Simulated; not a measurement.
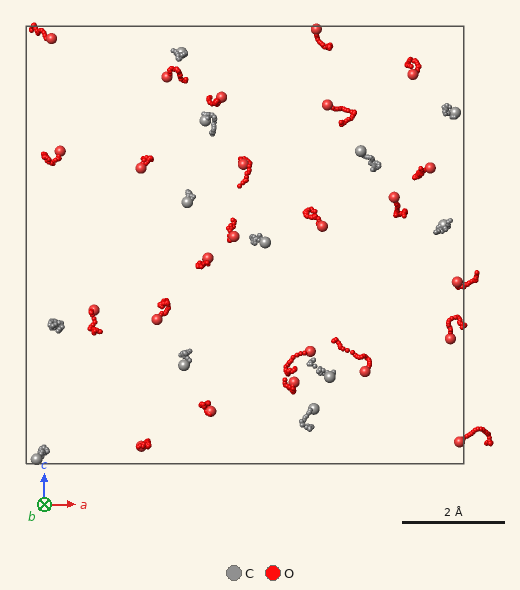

Molecular dynamics of a periodic cell with 12 CO2 at 1.384 g/cm³, 180 fs long. Dots mark each atom's position at evenly spaced times, in the colour of its element; spheres stand at the starting positions. Seen along the b axis in the simulation cell.

These are results of DFT PBE, scalar-relativistic, plane waves, PAW, not measurements. Settings: plane-wave cutoff 420 eV; k-point mesh 1 × 1 × 1; Fermi-Dirac smearing 0.05 eV; Langevin thermostat (NVT); set temperature 400 K; time step 1 fs; friction 0.02 per fs.

Input
```yaml
crystal:
  lattice:
    - [8.588917, 0.0, 0.0]
    - [0.0, 8.588917, 0.0]
    - [0.0, 0.0, 8.588917]
  atoms:
    - { symbol: C, position: [0.06236029, 0.19506143, 0.31811529] }
    - { symbol: O, position: [-0.03060303, 0.28925149, 0.28536747] }
    - { symbol: O, position: [0.15482155, 0.10005239, 0.35080054] }
    - { symbol: C, position: [0.36797541, 0.9880724, 0.59719776] }
    - { symbol: O, position: [0.26204999, 0.95323002, 0.67527853] }
    - { symbol: O, position: [0.47474372, 1.02108642, 0.51904573] }
    - { symbol: C, position: [0.35473773, 0.24950436, 0.93893475] }
    - { symbol: O, position: [0.26271858, 0.2574409, 1.03956343] }
    - { symbol: O, position: [0.44631468, 0.24270039, 0.83747832] }
    - { symbol: C, position: [0.36024716, 0.82060612, 0.22466625] }
    - { symbol: O, position: [0.29856619, 0.75842322, 0.32921946] }
    - { symbol: O, position: [0.42148996, 0.88307268, 0.11950255] }
    - { symbol: C, position: [0.95441793, 0.64933123, 0.54515443] }
    - { symbol: O, position: [0.92328243, 0.67486439, 0.67583965] }
    - { symbol: O, position: [0.98508549, 0.62439032, 0.41502824] }
    - { symbol: C, position: [0.98028804, 0.3039292, 0.80223419] }
    - { symbol: O, position: [1.07732367, 0.34159437, 0.71405537] }
    - { symbol: O, position: [0.88352025, 0.26478687, 0.88945128] }
    - { symbol: C, position: [0.54603411, 0.37215234, 0.50542832] }
    - { symbol: O, position: [0.41511295, 0.38421561, 0.46977988] }
    - { symbol: O, position: [0.67667337, 0.35948297, 0.54231383] }
    - { symbol: C, position: [0.76445939, 0.98254083, 0.71426989] }
    - { symbol: O, position: [0.68806113, 0.94239817, 0.81973187] }
    - { symbol: O, position: [0.84087708, 1.02275372, 0.60866846] }
    - { symbol: C, position: [0.02328079, 0.79079508, 0.009723] }
    - { symbol: O, position: [0.0575008, 0.91721643, -0.02857787] }
    - { symbol: O, position: [-0.0097538, 0.66489325, 0.04962468] }
    - { symbol: C, position: [0.6570719, 0.56701809, 0.12496632] }
    - { symbol: O, position: [0.6490928, 0.60264436, 0.25644399] }
    - { symbol: O, position: [0.66284647, 0.53292004, -0.00685597] }
    - { symbol: C, position: [0.40913459, 0.64240777, 0.78414737] }
    - { symbol: O, position: [0.32133639, 0.61184812, 0.88387499] }
    - { symbol: O, position: [0.49629087, 0.67250888, 0.68396883] }
    - { symbol: C, position: [0.69354042, 0.09277456, 0.19770303] }
    - { symbol: O, position: [0.7742756, -0.01615329, 0.21035428] }
    - { symbol: O, position: [0.612115, 0.20143568, 0.18607897] }
basis:
  ecutwfc: 420.0
kpoints:
  mp_grid: { grid: [1, 1, 1] }
hamiltonian:
  xc: pbe
scf:
  occupations: { method: fermi_dirac, width: 0.05 }
  lower_state_search: "off"
md:
  timestep: 1
  n_steps: 180
  ensemble: nvt_langevin
  temperature: 400.0
  initial_velocities: maxwell_boltzmann
  seed: 564410
  friction: 0.02
```

Launched with:
```bash
dft run input.yaml --threads 1 --pin off --max-ram 3072MiB --backend cpu --events-out ev --progress --plain --runs-dir out
```

Question: Describe the motion.

Answer: In the second half of the run the atoms are, in the root-mean-square, this far from where they began (common drift taken out): O 0.45 Å, C 0.31 Å. The heavy atoms stay within a fraction of a molecule's size of their starting places; so short a run doesn't tell a liquid from a solid.

Cost: 13 min on 1 thread of Arm Neoverse V2, with other jobs on the host, peak memory 0.58 GiB.
